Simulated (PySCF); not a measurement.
# C₄H₄BBrO: core binding energies at several levels of theory, part 3 of 4

PySCF 2.14.0. Atoms count from 0. The steps go on from the part before.

## Step 6: X-ray photoelectron lines: HF, X2C

Job settings and geometry (Å):

```
{"job": {"kind": "xps", "xc": "HF"}, "charge": 0, "multiplicity": 1}
B     -1.871373    -0.738961     0.786753
C     -0.560597    -0.228699     0.230390
C      0.086054     0.993878     0.329578
C      1.288164     0.918980    -0.405455
C      1.299022    -0.360640    -0.912550
Br     2.551159    -1.209170    -1.973815
O      0.230054    -1.048090    -0.556115
H     -2.247017    -1.860729     0.553376
H     -2.527371     0.009401     1.470288
H     -0.290749     1.849983     0.886931
H      2.050611     1.678863    -0.554394
```

Level: delta-SCF UKS HF, pcX-2 on the ionised atom, pcseg-1 elsewhere, spin-free X2C.

What it wrote:

```text
ground state, core basis on atom 0 (B), 162 functions
  cycle   1  E = -2850.09303415  |g| = 6.68e-01
  cycle   2  E = -2850.19077454  |g| = 4.45e-01
  cycle   3  E = -2850.23633933  |g| = 8.17e-02
  cycle   4  E = -2850.23927213  |g| = 2.94e-02
  cycle   5  E = -2850.23958481  |g| = 7.61e-03
  cycle   6  E = -2850.23963725  |g| = 3.36e-03
  cycle   7  E = -2850.23964915  |g| = 1.29e-03
  cycle   8  E = -2850.23965060  |g| = 6.16e-04
  cycle   9  E = -2850.23965092  |g| = 2.53e-04
  E(ground) = -2850.23965092 Eh
hole in B 1s of atom 0
  cycle   1  E = -2842.63369475  |g| = 1.14e+00
  cycle   2  E = -2842.74032978  |g| = 7.77e-01
  cycle   3  E = -2843.02943244  |g| = 2.25e-01
  cycle   4  E = -2843.05904216  |g| = 6.26e-02
  cycle   5  E = -2843.06266383  |g| = 2.83e-02
  cycle   6  E = -2843.06511349  |g| = 2.53e-02
  cycle   7  E = -2843.06708482  |g| = 2.58e-02
  cycle   8  E = -2843.06630852  |g| = 2.52e-02
  cycle   9  E = -2843.05894551  |g| = 1.95e-02
  cycle  10  E = -2843.05813265  |g| = 1.23e-02
  cycle  11  E = -2843.05818736  |g| = 5.76e-03
  cycle  12  E = -2843.05825506  |g| = 3.13e-03
  cycle  13  E = -2843.05827272  |g| = 1.44e-03
  cycle  14  E = -2843.05826861  |g| = 1.45e-03
  cycle  15  E = -2843.05826916  |g| = 7.37e-04
  cycle  16  E = -2843.05827068  |g| = 3.99e-04
  E(ion) = -2843.05827068 Eh   <S^2> = 0.8421   hole on atom = 1.000   binding energy = 195.415 eV
ground state, core basis on atom 1 (C), 162 functions
  cycle   1  E = -2850.25347477  |g| = 3.34e-02
  cycle   2  E = -2850.25363464  |g| = 7.41e-03
  cycle   3  E = -2850.25364784  |g| = 3.57e-03
  cycle   4  E = -2850.25365108  |g| = 5.74e-04
  cycle   5  E = -2850.25365126  |g| = 2.76e-04
  E(ground) = -2850.25365126 Eh
hole in C 1s of atom 1
  cycle   1  E = -2838.97023831  |g| = 1.50e+00
  cycle   2  E = -2839.22823956  |g| = 9.66e-01
  cycle   3  E = -2839.54294590  |g| = 1.46e-01
  cycle   4  E = -2839.55333241  |g| = 4.63e-02
  cycle   5  E = -2839.55481024  |g| = 2.17e-02
  cycle   6  E = -2839.55559960  |g| = 1.25e-02
  cycle   7  E = -2839.55602393  |g| = 6.76e-03
  cycle   8  E = -2839.55615872  |g| = 4.80e-03
  cycle   9  E = -2839.55624794  |g| = 3.35e-03
  cycle  10  E = -2839.55631927  |g| = 2.17e-03
  cycle  11  E = -2839.55634691  |g| = 1.39e-03
  cycle  12  E = -2839.55635860  |g| = 8.60e-04
  cycle  13  E = -2839.55636374  |g| = 2.99e-04
  E(ion) = -2839.55636374 Eh   <S^2> = 0.8240   hole on atom = 1.000   binding energy = 291.088 eV
ground state, core basis on atom 2 (C), 162 functions
  cycle   1  E = -2850.25106980  |g| = 2.94e-02
  cycle   2  E = -2850.25118209  |g| = 8.67e-03
  cycle   3  E = -2850.25119695  |g| = 5.08e-03
  cycle   4  E = -2850.25120297  |g| = 6.41e-04
  cycle   5  E = -2850.25120314  |g| = 3.00e-04
  E(ground) = -2850.25120314 Eh
hole in C 1s of atom 2
  cycle   1  E = -2838.97584560  |g| = 1.50e+00
  cycle   2  E = -2839.25398406  |g| = 9.27e-01
  cycle   3  E = -2839.54272151  |g| = 1.55e-01
  cycle   4  E = -2839.55325137  |g| = 5.96e-02
  cycle   5  E = -2839.55529794  |g| = 2.37e-02
  cycle   6  E = -2839.55657828  |g| = 1.69e-02
  cycle   7  E = -2839.55775781  |g| = 1.40e-02
  cycle   8  E = -2839.55875228  |g| = 1.28e-02
  cycle   9  E = -2839.55999654  |g| = 1.16e-02
  cycle  10  E = -2839.56233032  |g| = 8.35e-03
  cycle  11  E = -2839.56281366  |g| = 4.14e-03
  cycle  12  E = -2839.56281054  |g| = 3.04e-03
  cycle  13  E = -2839.56288622  |g| = 1.80e-03
  cycle  14  E = -2839.56289221  |g| = 1.23e-03
  cycle  15  E = -2839.56289755  |g| = 1.32e-03
  cycle  16  E = -2839.56290701  |g| = 6.12e-04
  cycle  17  E = -2839.56290935  |g| = 4.86e-04
  E(ion) = -2839.56290935 Eh   <S^2> = 1.1510   hole on atom = 1.000   binding energy = 290.843 eV
ground state, core basis on atom 3 (C), 162 functions
  cycle   1  E = -2850.25227117  |g| = 2.96e-02
  cycle   2  E = -2850.25239363  |g| = 6.79e-03
  cycle   3  E = -2850.25240580  |g| = 3.96e-03
  cycle   4  E = -2850.25240998  |g| = 7.77e-04
  cycle   5  E = -2850.25241029  |g| = 3.27e-04
  E(ground) = -2850.25241029 Eh
hole in C 1s of atom 3
  cycle   1  E = -2838.99088170  |g| = 1.51e+00
  cycle   2  E = -2839.28067650  |g| = 9.01e-01
  cycle   3  E = -2839.55742941  |g| = 1.53e-01
  cycle   4  E = -2839.56729651  |g| = 5.77e-02
  cycle   5  E = -2839.56907751  |g| = 2.06e-02
  cycle   6  E = -2839.56983552  |g| = 1.23e-02
  cycle   7  E = -2839.57031534  |g| = 7.82e-03
  cycle   8  E = -2839.57054055  |g| = 5.85e-03
  cycle   9  E = -2839.57073905  |g| = 4.50e-03
  cycle  10  E = -2839.57090881  |g| = 3.81e-03
  cycle  11  E = -2839.57100967  |g| = 3.52e-03
  cycle  12  E = -2839.57110459  |g| = 3.35e-03
  cycle  13  E = -2839.57124958  |g| = 3.11e-03
  cycle  14  E = -2839.57142110  |g| = 2.70e-03
  cycle  15  E = -2839.57163585  |g| = 1.62e-03
  cycle  16  E = -2839.57166329  |g| = 1.07e-03
  cycle  17  E = -2839.57167901  |g| = 5.70e-04
  cycle  18  E = -2839.57168009  |g| = 2.50e-04
  E(ion) = -2839.57168009 Eh   <S^2> = 0.9443   hole on atom = 1.000   binding energy = 290.637 eV
ground state, core basis on atom 4 (C), 162 functions
  cycle   1  E = -2850.26115183  |g| = 3.91e-02
  cycle   2  E = -2850.26138750  |g| = 1.39e-02
  cycle   3  E = -2850.26142574  |g| = 6.57e-03
  cycle   4  E = -2850.26143668  |g| = 8.04e-04
  cycle   5  E = -2850.26143694  |g| = 3.50e-04
  E(ground) = -2850.26143694 Eh
hole in C 1s of atom 4
  cycle   1  E = -2838.88271702  |g| = 1.51e+00
  cycle   2  E = -2838.98683261  |g| = 1.20e+00
  cycle   3  E = -2839.47071307  |g| = 1.75e-01
  cycle   4  E = -2839.48773611  |g| = 5.59e-02
  cycle   5  E = -2839.49043373  |g| = 2.99e-02
  cycle   6  E = -2839.49247885  |g| = 2.15e-02
  cycle   7  E = -2839.49446925  |g| = 1.74e-02
  cycle   8  E = -2839.49580478  |g| = 1.66e-02
  cycle   9  E = -2839.49734932  |g| = 1.70e-02
  cycle  10  E = -2839.49714392  |g| = 1.66e-02
  cycle  11  E = -2839.49827348  |g| = 1.54e-02
  cycle  12  E = -2839.49939585  |g| = 1.35e-02
  cycle  13  E = -2839.50206432  |g| = 1.35e-02
  cycle  14  E = -2839.50212978  |g| = 1.47e-02
  cycle  15  E = -2839.50211586  |g| = 4.81e-03
  cycle  16  E = -2839.50207940  |g| = 9.55e-03
  cycle  17  E = -2839.50224233  |g| = 2.50e-03
  cycle  18  E = -2839.50224207  |g| = 8.81e-04
  cycle  19  E = -2839.50224572  |g| = 4.80e-04
  E(ion) = -2839.50224572 Eh   <S^2> = 1.3386   hole on atom = 1.000   binding energy = 292.773 eV
ground state, core basis on atom 6 (O), 162 functions
  cycle   1  E = -2850.28154343  |g| = 4.11e-02
  cycle   2  E = -2850.28171138  |g| = 1.47e-02
  cycle   3  E = -2850.28174801  |g| = 7.35e-03
  cycle   4  E = -2850.28175911  |g| = 7.01e-04
  cycle   5  E = -2850.28175940  |g| = 3.09e-04
  E(ground) = -2850.28175940 Eh
hole in O 1s of atom 6
  cycle   1  E = -2829.61692778  |g| = 2.21e+00
  cycle   2  E = -2830.07452862  |g| = 1.26e+00
  cycle   3  E = -2830.44394217  |g| = 1.47e-01
  cycle   4  E = -2830.45151803  |g| = 5.41e-02
  cycle   5  E = -2830.45299897  |g| = 1.65e-02
  cycle   6  E = -2830.45330369  |g| = 7.00e-03
  cycle   7  E = -2830.45336593  |g| = 3.02e-03
  cycle   8  E = -2830.45337908  |g| = 1.48e-03
  cycle   9  E = -2830.45338505  |g| = 1.02e-03
  cycle  10  E = -2830.45338950  |g| = 8.52e-04
  cycle  11  E = -2830.45339475  |g| = 6.63e-04
  cycle  12  E = -2830.45339981  |g| = 4.48e-04
  E(ion) = -2830.45339981 Eh   <S^2> = 0.7722   hole on atom = 1.000   binding energy = 539.557 eV
```

It took 64 s on 1 thread of Intel Xeon Platinum 8175M at 2.50GHz, shared host; peak memory 0.65 GiB.

The holes in one table. −ε is the ground-state orbital energy:

```
     hole  stands for                                          environment          ΔSCF (eV)  −ε (eV)   ⟨S²⟩
B1s on B0          B0                               boron bonded to C, 2 H             195.42    207.0  0.842
C1s on C1          C1  substituted aromatic carbon next to the ring oxygen             291.09    307.0  0.824
C1s on C2          C2                                          aromatic CH  290.84 (doubtful)    306.8  1.151
C1s on C3          C3                                          aromatic CH  290.64 (doubtful)    306.4  0.944
C1s on C4          C4                      aromatic carbon bearing bromine  292.77 (doubtful)    309.6  1.339
O1s on O6          O6                                 aromatic ring oxygen             539.56    562.3  0.772
```

Doubtful: the ion did not converge, its hole moved, or its ⟨S²⟩ is well above 0.75. Rows just under that mark are hardly safer.

## Step 7: Core-electron binding energies: SCAN, X2C

Settings changed since step 6:

```diff
@@ -1,2 +1,2 @@
-{"job": {"kind": "xps", "xc": "HF"}, "charge": 0, "multiplicity": 1}
+{"job": {"kind": "xps", "basis": "pcX-1"}, "charge": 0, "multiplicity": 1}
 B     -1.871373    -0.738961     0.786753
```

Level: delta-SCF UKS SCAN, pcX-1 on the ionised atom, pcseg-1 elsewhere, spin-free X2C.

What it wrote:

```text
ground state, core basis on atom 0 (B), 141 functions
  cycle   1  E = -2853.38385738  |g| = 4.85e-01
  cycle   2  E = -2853.23530486  |g| = 9.17e-01
  cycle   3  E = -2853.43714024  |g| = 1.76e-01
  cycle   4  E = -2853.44418285  |g| = 6.69e-02
  cycle   5  E = -2853.44532852  |g| = 2.23e-02
  cycle   6  E = -2853.44546342  |g| = 8.68e-03
  cycle   7  E = -2853.44548538  |g| = 4.04e-03
  cycle   8  E = -2853.44548807  |g| = 1.14e-03
  cycle   9  E = -2853.44548676  |g| = 3.37e-04
  E(ground) = -2853.60132675 Eh
hole in B 1s of atom 0
  cycle   1  E = -2845.84605063  |g| = 1.16e+00
  cycle   2  E = -2844.20107344  |g| = 1.82e+00
  cycle   3  E = -2846.00188217  |g| = 5.87e-01
  cycle   4  E = -2846.13711112  |g| = 4.72e-01
  cycle   5  E = -2846.26083251  |g| = 1.92e-01
  cycle   6  E = -2846.28285834  |g| = 5.96e-02
  cycle   7  E = -2846.28564485  |g| = 4.51e-02
  cycle   8  E = -2846.28701710  |g| = 2.40e-02
  cycle   9  E = -2846.28815179  |g| = 1.45e-02
  cycle  10  E = -2846.28861510  |g| = 1.34e-02
  cycle  11  E = -2846.28877889  |g| = 4.83e-03
  cycle  12  E = -2846.28879540  |g| = 2.75e-03
  cycle  13  E = -2846.28880353  |g| = 1.94e-03
  cycle  14  E = -2846.28881017  |g| = 1.13e-03
  cycle  15  E = -2846.28881617  |g| = 1.01e-03
  cycle  16  E = -2846.28881650  |g| = 6.41e-04
  cycle  17  E = -2846.28881827  |g| = 3.31e-04
  E(ion) = -2846.44452528 Eh   <S^2> = 1.1604   hole on atom = 1.000   binding energy = 194.746 eV
ground state, core basis on atom 1 (C), 141 functions
  cycle   1  E = -2853.44682383  |g| = 2.98e-02
  cycle   2  E = -2853.44656361  |g| = 4.14e-02
  cycle   3  E = -2853.44694872  |g| = 1.02e-02
  cycle   4  E = -2853.44695906  |g| = 8.12e-03
  cycle   5  E = -2853.44698059  |g| = 1.28e-03
  cycle   6  E = -2853.44698023  |g| = 3.04e-04
  E(ground) = -2853.60197016 Eh
hole in C 1s of atom 1
  cycle   1  E = -2842.15499662  |g| = 1.52e+00
  cycle   2  E = -2838.30015501  |g| = 2.98e+00
  cycle   3  E = -2842.36504189  |g| = 8.56e-01
  cycle   4  E = -2842.61804045  |g| = 5.66e-01
  cycle   5  E = -2842.70776073  |g| = 2.40e-01
  cycle   6  E = -2842.73533704  |g| = 9.34e-02
  cycle   7  E = -2842.73983369  |g| = 2.62e-02
  cycle   8  E = -2842.74010439  |g| = 1.53e-02
  cycle   9  E = -2842.74023314  |g| = 3.89e-03
  cycle  10  E = -2842.74024577  |g| = 1.95e-03
  cycle  11  E = -2842.74025434  |g| = 1.20e-03
  cycle  12  E = -2842.74025701  |g| = 9.20e-04
  cycle  13  E = -2842.74025831  |g| = 5.34e-04
  cycle  14  E = -2842.74025989  |g| = 2.67e-04
  E(ion) = -2842.89359123 Eh   <S^2> = 0.7763   hole on atom = 1.000   binding energy = 291.390 eV
ground state, core basis on atom 2 (C), 141 functions
  cycle   1  E = -2853.44830763  |g| = 4.99e-02
  cycle   2  E = -2853.44661197  |g| = 9.29e-02
  cycle   3  E = -2853.44878064  |g| = 1.86e-02
  cycle   4  E = -2853.44886582  |g| = 6.49e-03
  cycle   5  E = -2853.44887726  |g| = 1.86e-03
  cycle   6  E = -2853.44887711  |g| = 5.14e-04
  cycle   7  E = -2853.44887656  |g| = 2.28e-04
  E(ground) = -2853.60328575 Eh
hole in C 1s of atom 2
  cycle   1  E = -2842.17058586  |g| = 1.51e+00
  cycle   2  E = -2839.67338384  |g| = 2.28e+00
  cycle   3  E = -2842.24851599  |g| = 8.60e-01
  cycle   4  E = -2842.64811452  |g| = 4.49e-01
  cycle   5  E = -2842.68783629  |g| = 3.37e-01
  cycle   6  E = -2842.74724799  |g| = 1.10e-01
  cycle   7  E = -2842.75361281  |g| = 2.94e-02
  cycle   8  E = -2842.75394846  |g| = 1.98e-02
  cycle   9  E = -2842.75416841  |g| = 4.78e-03
  cycle  10  E = -2842.75420218  |g| = 3.87e-03
  cycle  11  E = -2842.75422391  |g| = 2.42e-03
  cycle  12  E = -2842.75424091  |g| = 1.30e-03
  cycle  13  E = -2842.75424667  |g| = 6.09e-04
  cycle  14  E = -2842.75424645  |g| = 2.51e-04
  E(ion) = -2842.90756544 Eh   <S^2> = 0.7922   hole on atom = 1.000   binding energy = 291.045 eV
ground state, core basis on atom 3 (C), 141 functions
  cycle   1  E = -2853.44818735  |g| = 4.57e-02
  cycle   2  E = -2853.44735877  |g| = 7.15e-02
  cycle   3  E = -2853.44864891  |g| = 6.95e-03
  cycle   4  E = -2853.44864261  |g| = 8.56e-03
  cycle   5  E = -2853.44866101  |g| = 9.37e-04
  cycle   6  E = -2853.44866240  |g| = 2.73e-04
  E(ground) = -2853.60352719 Eh
hole in C 1s of atom 3
  cycle   1  E = -2842.17450424  |g| = 1.52e+00
  cycle   2  E = -2840.95293558  |g| = 2.09e+00
  cycle   3  E = -2842.55348980  |g| = 6.14e-01
  cycle   4  E = -2842.62806146  |g| = 5.13e-01
  cycle   5  E = -2842.74887097  |g| = 1.33e-01
  cycle   6  E = -2842.75665366  |g| = 5.82e-02
  cycle   7  E = -2842.75821223  |g| = 1.55e-02
  cycle   8  E = -2842.75833058  |g| = 7.51e-03
  cycle   9  E = -2842.75837249  |g| = 3.62e-03
  cycle  10  E = -2842.75838856  |g| = 2.26e-03
  cycle  11  E = -2842.75839936  |g| = 1.78e-03
  cycle  12  E = -2842.75840400  |g| = 7.50e-04
  cycle  13  E = -2842.75840696  |g| = 3.82e-04
  E(ion) = -2842.91201065 Eh   <S^2> = 0.7790   hole on atom = 1.000   binding energy = 290.931 eV
ground state, core basis on atom 4 (C), 141 functions
  cycle   1  E = -2853.44604963  |g| = 4.66e-02
  cycle   2  E = -2853.44475471  |g| = 8.38e-02
  cycle   3  E = -2853.44644990  |g| = 1.45e-02
  cycle   4  E = -2853.44649548  |g| = 7.82e-03
  cycle   5  E = -2853.44650981  |g| = 1.17e-03
  cycle   6  E = -2853.44650881  |g| = 6.50e-04
  cycle   7  E = -2853.44651086  |g| = 1.86e-04
  E(ground) = -2853.60146213 Eh
hole in C 1s of atom 4
  cycle   1  E = -2842.07471827  |g| = 1.53e+00
  cycle   2  E = -2837.49567916  |g| = 3.06e+00
  cycle   3  E = -2840.77807287  |g| = 1.29e+00
  cycle   4  E = -2842.02736619  |g| = 8.79e-01
  cycle   5  E = -2842.65874215  |g| = 1.69e-01
  cycle   6  E = -2842.63577008  |g| = 2.83e-01
  cycle   7  E = -2842.67374880  |g| = 6.35e-02
  cycle   8  E = -2842.67545299  |g| = 2.21e-02
  cycle   9  E = -2842.67574143  |g| = 6.97e-03
  cycle  10  E = -2842.67583029  |g| = 5.09e-03
  cycle  11  E = -2842.67589139  |g| = 3.82e-03
  cycle  12  E = -2842.67597197  |g| = 2.33e-03
  cycle  13  E = -2842.67599004  |g| = 1.74e-03
  cycle  14  E = -2842.67599916  |g| = 1.13e-03
  cycle  15  E = -2842.67600039  |g| = 4.43e-04
  E(ion) = -2842.82791042 Eh   <S^2> = 0.8222   hole on atom = 1.000   binding energy = 293.163 eV
ground state, core basis on atom 6 (O), 141 functions
  cycle   1  E = -2853.44974796  |g| = 3.69e-02
  cycle   2  E = -2853.44869741  |g| = 6.88e-02
  cycle   3  E = -2853.44995796  |g| = 1.12e-02
  cycle   4  E = -2853.44997988  |g| = 7.22e-03
  cycle   5  E = -2853.44999507  |g| = 1.14e-03
  cycle   6  E = -2853.44999483  |g| = 6.55e-04
  cycle   7  E = -2853.44999379  |g| = 7.19e-05
  E(ground) = -2853.60228639 Eh
hole in O 1s of atom 6
  cycle   1  E = -2832.75948720  |g| = 2.23e+00
  cycle   2  E = -2831.39704330  |g| = 2.63e+00
  cycle   3  E = -2833.21296800  |g| = 8.37e-01
  cycle   4  E = -2833.36382881  |g| = 6.49e-01
  cycle   5  E = -2833.57825419  |g| = 1.43e-01
  cycle   6  E = -2833.58552315  |g| = 8.83e-02
  cycle   7  E = -2833.59029513  |g| = 2.60e-02
  cycle   8  E = -2833.59058374  |g| = 1.41e-02
  cycle   9  E = -2833.59069696  |g| = 3.18e-03
  cycle  10  E = -2833.59070769  |g| = 1.66e-03
  cycle  11  E = -2833.59071309  |g| = 1.22e-03
  cycle  12  E = -2833.59071657  |g| = 9.21e-04
  cycle  13  E = -2833.59072426  |g| = 7.43e-04
  cycle  14  E = -2833.59072930  |g| = 6.19e-04
  cycle  15  E = -2833.59073170  |g| = 5.39e-04
  cycle  16  E = -2833.59073396  |g| = 4.40e-04
  E(ion) = -2833.74409792 Eh   <S^2> = 0.7678   hole on atom = 1.000   binding energy = 540.369 eV
```

It took 61 s on 1 thread of Intel Xeon Platinum 8175M at 2.50GHz, shared host; peak memory 0.48 GiB.

The holes in one table. −ε is the ground-state orbital energy:

```
     hole  stands for                                          environment          ΔSCF (eV)  −ε (eV)   ⟨S²⟩
B1s on B0          B0                               boron bonded to C, 2 H  194.75 (doubtful)    179.8  1.160
C1s on C1          C1  substituted aromatic carbon next to the ring oxygen             291.39    274.9  0.776
C1s on C2          C2                                          aromatic CH             291.05    274.5  0.792
C1s on C3          C3                                          aromatic CH             290.93    274.4  0.779
C1s on C4          C4                      aromatic carbon bearing bromine             293.16    277.1  0.822
O1s on O6          O6                                 aromatic ring oxygen             540.37    519.0  0.768
```

Doubtful: the ion did not converge, its hole moved, or its ⟨S²⟩ is well above 0.75.

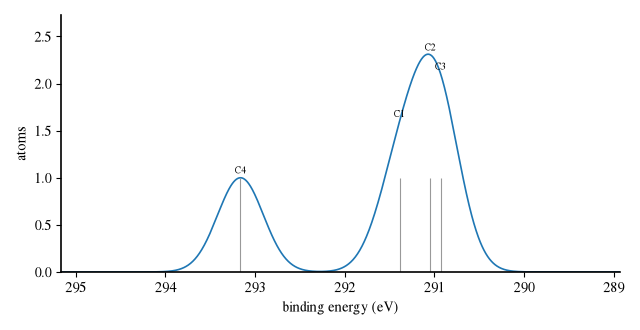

The C1s photoelectron lines, weighted by the number of atoms. Lines are broadened to a width of 0.60 eV (Gaussian).

(Continued in part 4 of 4.)
